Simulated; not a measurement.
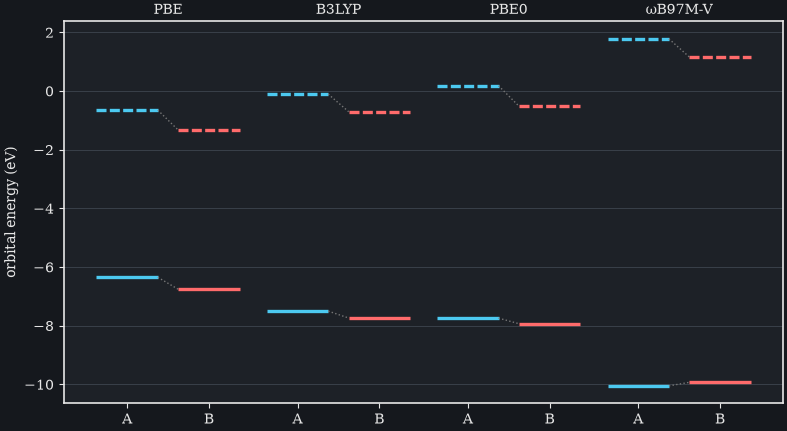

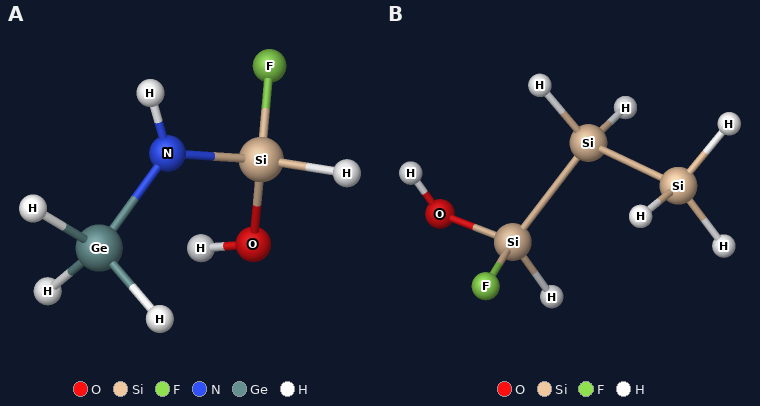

One change: A, GeSiNH₆OF (SMILES O[Si@@H](F)[NH][GeH3]), becomes B, Si₃H₇OF (SMILES O[Si@H](F)[SiH2][SiH3]). GeNH₄ (bound through N) on Si is replaced by Si₂H₅. HOMO (solid) and LUMO (dashed) computed in def2-TZVPP at PBE0-D4/def2-TZVP geometries, both minima by their frequencies, gas phase. Empty levels above zero depend strongly on the basis.

### What does the change do to HOMO and LUMO?

PBE: the HOMO falls by 0.41 eV, the LUMO falls by 0.68 eV, and the separation goes from 5.70 to 5.43 eV. B3LYP: the HOMO falls by 0.23 eV, the LUMO falls by 0.60 eV, and the separation goes from 7.40 to 7.03 eV. PBE0: the HOMO falls by 0.19 eV, the LUMO falls by 0.70 eV, and the separation goes from 7.92 to 7.42 eV. ωB97M-V: the HOMO rises by 0.12 eV, the LUMO falls by 0.62 eV, and the separation goes from 11.83 to 11.09 eV.

### Do the functionals agree on the effect?

Not on every direction; the HOMO shift lies between −0.41 and 0.12 eV and the LUMO shift between −0.70 and −0.60 eV, while the separations themselves differ by up to 6.1 eV between functionals.

Known limits of this run: one conformer of each flexible molecule.
